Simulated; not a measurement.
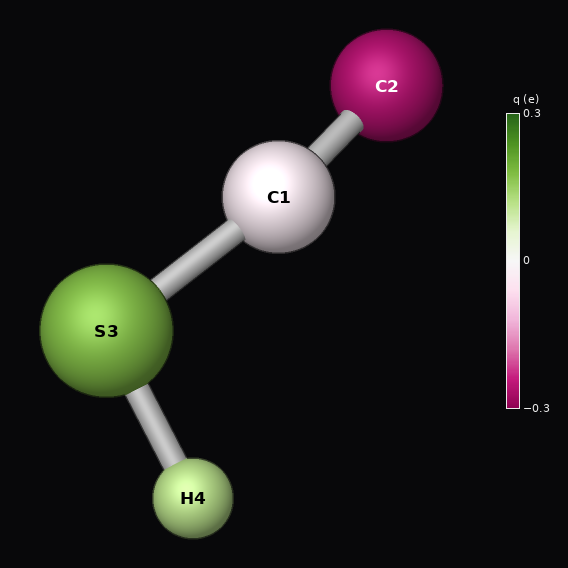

Atoms are coloured by their Mulliken charges. The species is neutral and a spin doublet. Computed geometry: PBE-D4/def2-SVP optimisation. No frequency run is at hand to confirm it as a minimum. Properties computed with UKS PBE-D4/def2-SVP.

List the Mulliken charges.

```tsv
atom	value (e)
C1	−0.03
C2	−0.26
S3	0.17
H4	0.11
```

Mulliken values depend strongly on the basis set and can even reverse the polarity of a bond.

Run time: the run behind this (4 atoms in its input) took 22 s of wall time on 2 threads of Arm Neoverse V1. The host was shared, so the time is rough. The program was a development build.
